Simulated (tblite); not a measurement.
**Geometry relaxation of C$_{2}$H$_{14}$O$_{3}$Si$_{5}$**

- system: C$_{2}$H$_{14}$O$_{3}$Si$_{5}$, SMILES C=C[SiH2]O[Si@@H](O[SiH3])O[SiH2][SiH3]
- method: GFN2-xTB geometry optimisation, gas phase (tblite 0.8.0)

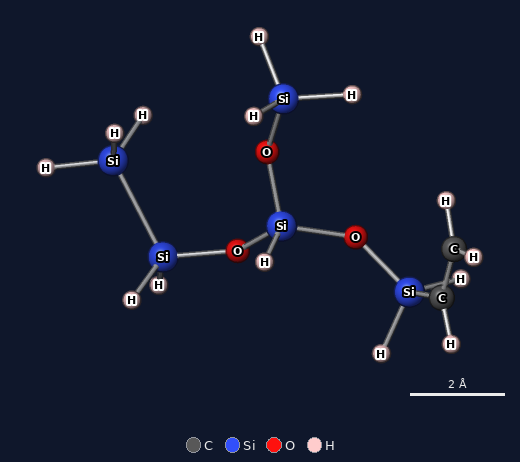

*The structure as given in the input (ball-and-stick view, seen at a tilt).*

Bond lengths as drawn: C–C 1.34 Å, C–H 1.07 to 1.10 Å, C–Si 1.85 Å, H–Si 1.47 to 1.49 Å, O–Si 1.64 to 1.66 Å and Si–Si 2.32 Å.

**The input**
```
{"job": {"xc": "GFN2-xTB", "basis": "xTB", "kind": "relax"}, "charge": 0, "multiplicity": 1}
C     -4.164800    -0.217300     0.342500
C     -3.768700    -0.826500    -0.783400
Si    -2.238200    -1.853300    -0.961400
O     -0.972400    -1.224200    -0.126200
Si     0.161800    -0.052300    -0.275300
O      0.638800     0.487200     1.196700
Si     0.007100     1.340700     2.460300
O      1.473200    -0.626500    -1.108600
Si     2.941300    -0.106600    -1.666100
Si     4.281900     0.676000     0.052500
H     -5.095300     0.363500     0.347800
H     -3.622700    -0.272800     1.278700
H     -4.358300    -0.750000    -1.670600
H     -1.895600    -1.929100    -2.405600
H     -2.530700    -3.212800    -0.477900
H     -0.413100     1.086900    -1.023600
H      0.985100     1.378400     3.581500
H     -0.289100     2.718600     2.027600
H     -1.248800     0.698400     2.932500
H      2.712000     0.977500    -2.657900
H      3.604400    -1.220000    -2.368800
H      5.603400     1.120200    -0.484400
H      4.532200    -0.374700     1.078600
H      3.644700     1.838400     0.718800
```

The first line tells a small driver script what to run in tblite; the rest is the geometry in Å.

Launched with:
```bash
OMP_NUM_THREADS=1 python <driver script> task.json out
```

**The program's output**
```
step      E/eV     max force
  0    -885.52105    1.438
  1    -885.59276    0.983
  2    -885.64797    0.558
  3    -885.69011    0.445
  4    -885.73012    0.379
  5    -885.75153    0.388
  6    -885.78756    0.366
  7    -885.82082    0.430
  8    -885.84950    0.371
  9    -885.86192    0.186
 10    -885.86793    0.150
 11    -885.87198    0.145
 12    -885.87592    0.135
 13    -885.87938    0.137
 14    -885.88253    0.124
 15    -885.88540    0.127
 16    -885.88771    0.114
 17    -885.88929    0.085
 18    -885.89042    0.074
 19    -885.89147    0.065
 20    -885.89276    0.087
 21    -885.89461    0.099
 22    -885.89695    0.123
 23    -885.89918    0.105
 24    -885.90078    0.066
 25    -885.90197    0.074
 26    -885.90338    0.088
 27    -885.90548    0.110
 28    -885.90798    0.123
 29    -885.91000    0.106
 30    -885.91131    0.067
 31    -885.91244    0.061
 32    -885.91375    0.094
 33    -885.91533    0.101
 34    -885.91687    0.099
 35    -885.91819    0.080
 36    -885.91927    0.078
 37    -885.92025    0.089
 38    -885.92125    0.071
 39    -885.92233    0.068
 40    -885.92360    0.078
 41    -885.92508    0.083
 42    -885.92658    0.086
 43    -885.92795    0.082
 44    -885.92940    0.094
 45    -885.93129    0.098
 46    -885.93377    0.142
 47    -885.93653    0.137
 48    -885.93906    0.108
 49    -885.94114    0.102
 50    -885.94274    0.126
 51    -885.94319    0.166
 52    -885.94582    0.103
 53    -885.94743    0.081
 54    -885.95015    0.092
 55    -885.95139    0.113
 56    -885.95323    0.143
 57    -885.95557    0.129
 58    -885.95809    0.107
 59    -885.96075    0.103
 60    -885.96373    0.110
 61    -885.96687    0.122
 62    -885.96965    0.100
 63    -885.96643    0.381
 64    -885.97319    0.092
 65    -885.97448    0.078
 66    -885.97820    0.166
 67    -885.98014    0.142
 68    -885.98683    0.132
 69    -885.99191    0.377
 70    -885.99482    0.179
 71    -885.99712    0.136
 72    -885.99894    0.126
 73    -886.00136    0.164
 74    -886.00495    0.130
 75    -886.00798    0.136
 76    -886.01038    0.077
 77    -886.01152    0.130
 78    -886.01272    0.124
 79    -886.01444    0.096
 80    -886.01640    0.097
 81    -886.01800    0.151
 82    -886.01943    0.121
 83    -886.02069    0.076
 84    -886.02163    0.058
 85    -886.02254    0.067
 86    -886.02341    0.105
 87    -886.02462    0.101
 88    -886.02585    0.060
 89    -886.02741    0.066
 90    -886.02815    0.069
 91    -886.02946    0.084
 92    -886.03034    0.102
 93    -886.03113    0.077
 94    -886.03206    0.070
 95    -886.03337    0.074
 96    -886.03505    0.069
 97    -886.03605    0.065
 98    -886.03694    0.069
 99    -886.03786    0.071
100    -886.03879    0.125
101    -886.04040    0.098
102    -886.04258    0.094
103    -886.04488    0.103
104    -886.04621    0.087
105    -886.04782    0.078
106    -886.04911    0.070
107    -886.05039    0.113
108    -886.05216    0.124
109    -886.05467    0.106
110    -886.05649    0.099
111    -886.05785    0.077
112    -886.05955    0.088
113    -886.06159    0.122
114    -886.06368    0.154
115    -886.06421    0.150
116    -886.06652    0.205
117    -886.06767    0.102
118    -886.06895    0.107
119    -886.07108    0.096
120    -886.07262    0.129
121    -886.07451    0.085
122    -886.07557    0.088
123    -886.07665    0.086
124    -886.07840    0.107
125    -886.08026    0.141
126    -886.08294    0.114
127    -886.08523    0.106
128    -886.08851    0.124
129    -886.09049    0.111
130    -886.09386    0.097
131    -886.09585    0.089
132    -886.09748    0.100
133    -886.09820    0.114
134    -886.09975    0.068
135    -886.10077    0.050
136    -886.10192    0.068
137    -886.10275    0.080
138    -886.10365    0.071
139    -886.10445    0.046
140    -886.10517    0.081
141    -886.10575    0.064
142    -886.10619    0.052
143    -886.10642    0.026
144    -886.10642    0.026
145    -886.10648    0.025
146    -886.10663    0.023
147    -886.10671    0.028
148    -886.10685    0.030
149    -886.10694    0.025
150    -886.10702    0.027
151    -886.10709    0.023
152    -886.10716    0.022
153    -886.10723    0.019
154    -886.10730    0.018
155    -886.10739    0.024
156    -886.10748    0.027
157    -886.10758    0.023
158    -886.10767    0.026
159    -886.10776    0.026
160    -886.10788    0.027
161    -886.10800    0.026
162    -886.10812    0.027
163    -886.10825    0.036
164    -886.10842    0.039
165    -886.10863    0.033
166    -886.10886    0.032
167    -886.10903    0.031
168    -886.10916    0.029
169    -886.10929    0.029
170    -886.10943    0.023
171    -886.10955    0.024
172    -886.10963    0.023
173    -886.10969    0.021
174    -886.10975    0.018
175    -886.10982    0.020
176    -886.10989    0.018
177    -886.10995    0.017
178    -886.10999    0.018
179    -886.11004    0.015
180    -886.11009    0.019
181    -886.11014    0.018
182    -886.11019    0.018
183    -886.11023    0.013
184    -886.11026    0.014
185    -886.11030    0.013
186    -886.11033    0.015
187    -886.11036    0.012
188    -886.11039    0.012
189    -886.11042    0.012
190    -886.11045    0.013
191    -886.11049    0.015
192    -886.11053    0.011
193    -886.11056    0.011
194    -886.11058    0.010
195    -886.11061    0.012
196    -886.11065    0.013
197    -886.11068    0.012
198    -886.11071    0.011
199    -886.11074    0.011
200    -886.11077    0.012
201    -886.11081    0.018
202    -886.11087    0.021
203    -886.11093    0.019
204    -886.11100    0.019
205    -886.11105    0.017
206    -886.11110    0.019
207    -886.11115    0.016
208    -886.11119    0.014
209    -886.11124    0.015
210    -886.11130    0.019
211    -886.11137    0.024
212    -886.11145    0.020
213    -886.11152    0.015
214    -886.11156    0.012
215    -886.11161    0.015
216    -886.11167    0.020
217    -886.11177    0.031
218    -886.11186    0.027
219    -886.11191    0.024
220    -886.11194    0.013
221    -886.11196    0.011
222    -886.11201    0.018
223    -886.11204    0.017
224    -886.11206    0.009
225    -886.11208    0.009
226    -886.11210    0.013
227    -886.11214    0.016
228    -886.11217    0.015
229    -886.11219    0.007
230    -886.11220    0.006
231    -886.11221    0.007
232    -886.11222    0.009
233    -886.11224    0.009
234    -886.11224    0.004
235    -886.11225    0.005
236    -886.11225    0.005
237    -886.11226    0.007
238    -886.11227    0.006
239    -886.11227    0.004
```

**Trajectory as extended XYZ (Å, eV, eV/Å), 4 of the 12 frames kept, from step=0 to step=239**
```
24
Properties=species:S:1:pos:R:3:forces:R:3 step=0 energy=-885.52105
C    -4.1648   -0.2173    0.3425   -0.4240  -0.0480  -0.8030
C    -3.7687   -0.8265   -0.7834   -0.1440   0.6690   1.2650
Si   -2.2382   -1.8533   -0.9614    0.7500  -0.5320  -0.3790
O    -0.9724   -1.2242   -0.1262    0.4210   0.3580  -0.2270
Si    0.1618   -0.0523   -0.2753    0.4020  -0.2090  -0.3690
O     0.6388    0.4872    1.1967   -0.4860   0.0370  -0.0250
Si    0.0071    1.3407    2.4603   -0.0290  -0.2210   0.0810
O     1.4732   -0.6265   -1.1086   -0.5380   0.5680   0.5390
Si    2.9413   -0.1066   -1.6661    0.0740   0.2750   0.1940
Si    4.2819    0.6760    0.0525   -0.1820  -0.1050   0.0210
H    -5.0953    0.3635    0.3478    0.4350  -0.2200   0.1770
H    -3.6227   -0.2728    1.2787   -0.0310   0.0100  -0.3010
H    -4.3583   -0.7500   -1.6706   -0.4560   0.1850  -0.2480
H    -1.8956   -1.9291   -2.4056    0.0180   0.0710   0.3110
H    -2.5307   -3.2128   -0.4779    0.2960   0.1300   0.1620
H    -0.4131    1.0869   -1.0236    0.2210  -0.3740   0.2300
H     0.9851    1.3784    3.5815   -0.1260  -0.1910  -0.5550
H    -0.2891    2.7186    2.0276    0.0660  -0.2190  -0.0700
H    -1.2488    0.6984    2.9325    0.3440   0.1170  -0.2020
H     2.7120    0.9775   -2.6579   -0.1480  -0.2830   0.1070
H     3.6044   -1.2200   -2.3688   -0.4280  -0.0820   0.0280
H     5.6034    1.1202   -0.4844   -0.3550  -0.1140   0.2440
H     4.5322   -0.3747    1.0786    0.0570   0.3590  -0.1710
H     3.6447    1.8384    0.7188    0.2640  -0.1810  -0.0080
24
Properties=species:S:1:pos:R:3:forces:R:3 step=86 energy=-886.02341
C    -3.7361    0.1014    0.1325    0.0140  -0.0270  -0.0340
C    -3.7149   -1.1050   -0.4143   -0.0400  -0.0150  -0.0410
Si   -2.1507   -1.9637   -1.0165    0.0370   0.0030   0.0310
O    -0.8578   -1.0129   -0.7755    0.0080   0.0720  -0.0110
Si   -0.1409    0.4299   -0.7497    0.0400  -0.0040  -0.0080
O     0.0408    0.9242    0.7733   -0.0270  -0.0210  -0.0170
Si    0.0710    1.0732    2.3826   -0.0040  -0.0250  -0.0610
O     1.3032    0.2875   -1.4328   -0.0080   0.0090   0.0000
Si    2.8883   -0.0756   -1.5248   -0.0530   0.0080   0.0190
Si    3.9927    0.6688    0.3521    0.0170   0.0060  -0.0010
H    -4.6495    0.5888    0.4332   -0.0510   0.0350   0.0580
H    -2.8256    0.6591    0.2931   -0.0390  -0.0300   0.0150
H    -4.6572   -1.6256   -0.5645    0.0750   0.0530   0.0500
H    -2.2758   -2.2106   -2.4573    0.0470  -0.0010  -0.0030
H    -1.8274   -3.1717   -0.2551   -0.0160   0.0060   0.0060
H    -0.8742    1.4499   -1.4707    0.0300  -0.0330  -0.0120
H     1.3703    0.5864    2.8421    0.0230  -0.0040   0.0090
H    -0.1153    2.5062    2.6141    0.0010  -0.0150   0.0150
H    -1.0247    0.2841    2.9473   -0.0230   0.0040  -0.0050
H     3.2674    0.5981   -2.7769   -0.0150  -0.0320   0.0110
H     2.9548   -1.5289   -1.7435    0.0090   0.0040  -0.0140
H     5.3388    1.1271   -0.0289    0.0060   0.0180   0.0260
H     4.2356   -0.3618    1.3748   -0.0310  -0.0090  -0.0080
H     3.3756    1.7908    1.0729    0.0010  -0.0040  -0.0220
24
Properties=species:S:1:pos:R:3:forces:R:3 step=152 energy=-886.10716
C    -3.6833    0.1530    0.2793   -0.0060  -0.0040  -0.0060
C    -3.4371   -1.1151   -0.0142    0.0100   0.0030  -0.0120
Si   -1.8777   -1.7225   -0.8809    0.0030  -0.0130  -0.0060
O    -1.0098   -0.4623   -1.4221   -0.0080   0.0020   0.0070
Si   -0.1530    0.8674   -1.1264    0.0020  -0.0030  -0.0010
O    -0.1757    1.2272    0.4494    0.0030  -0.0020   0.0030
Si   -0.0660    0.6349    1.9517   -0.0020  -0.0040   0.0170
O     1.3620    0.6235   -1.5969    0.0080  -0.0010  -0.0100
Si    2.7684   -0.1661   -1.3523    0.0040   0.0010   0.0110
Si    3.8168    0.7091    0.5035   -0.0070   0.0000  -0.0060
H    -4.5847    0.4748    0.7798   -0.0060   0.0070   0.0020
H    -2.9798    0.9309    0.0260   -0.0060  -0.0040  -0.0030
H    -4.1753   -1.8601    0.2603    0.0090   0.0010   0.0010
H    -2.1852   -2.4473   -2.1163    0.0030   0.0130   0.0170
H    -1.0591   -2.5120    0.0498    0.0000   0.0050  -0.0080
H    -0.6880    1.9916   -1.8547    0.0000   0.0010   0.0040
H     1.0803   -0.2727    2.0522    0.0000  -0.0040   0.0020
H     0.1061    1.8437    2.7527    0.0050   0.0040  -0.0020
H    -1.3075   -0.0749    2.2656   -0.0110   0.0020   0.0000
H     3.4315    0.0608   -2.6432   -0.0040  -0.0040  -0.0010
H     2.4665   -1.6042   -1.2528   -0.0010   0.0000   0.0000
H     5.2275    1.0121    0.2187    0.0100   0.0110  -0.0110
H     3.8706   -0.2223    1.6424   -0.0020  -0.0040   0.0010
H     3.2408    1.9506    1.0362   -0.0020  -0.0050   0.0010
24
Properties=species:S:1:pos:R:3:forces:R:3 step=239 energy=-886.11227
C    -3.7561    0.1386    0.2036    0.0010   0.0010   0.0000
C    -3.4266   -1.1266   -0.0103    0.0000   0.0010   0.0000
Si   -1.8447   -1.6818   -0.8702   -0.0010   0.0010   0.0000
O    -1.0430   -0.3829   -1.4213    0.0020   0.0000   0.0020
Si   -0.1358    0.9089   -1.1082   -0.0010   0.0020  -0.0010
O    -0.1287    1.2345    0.4748    0.0000  -0.0010   0.0000
Si   -0.0429    0.6060    1.9640    0.0000  -0.0010   0.0000
O     1.3650    0.6216   -1.6023   -0.0010  -0.0010   0.0020
Si    2.7407   -0.2099   -1.3205   -0.0010   0.0010   0.0020
Si    3.8194    0.7248    0.4876   -0.0030   0.0000   0.0000
H    -4.6697    0.4328    0.6994    0.0010   0.0000   0.0000
H    -3.1107    0.9426   -0.1147    0.0040  -0.0010   0.0000
H    -4.1065   -1.9003    0.3273    0.0020  -0.0020  -0.0030
H    -2.1182   -2.4279   -2.0996   -0.0020   0.0000   0.0010
H    -0.9979   -2.4313    0.0676    0.0020  -0.0010  -0.0020
H    -0.6431    2.0629   -1.8080    0.0000   0.0010  -0.0020
H     0.9813   -0.4424    2.0133    0.0000   0.0000   0.0000
H     0.3165    1.7651    2.7766    0.0000   0.0000   0.0010
H    -1.3589    0.0610    2.3042    0.0000   0.0010   0.0010
H     3.4022   -0.0771   -2.6250    0.0010  -0.0020  -0.0020
H     2.3876   -1.6294   -1.1456   -0.0020   0.0000   0.0010
H     5.1645    1.2009    0.1269   -0.0010   0.0010   0.0000
H     4.0477   -0.2406    1.5755    0.0010  -0.0010   0.0010
H     3.1463    1.8705    1.1125   -0.0020   0.0000  -0.0020
```

**Results in brief**

- outcome: converged
- total energy: −886.1123 eV
- hardware: 1 CPU thread, shared host
- wall time: 7.5 s
- peak memory: 0.26 GiB

Hardware used: one thread of Intel Xeon Platinum 8259CL. The machine was shared with other jobs.
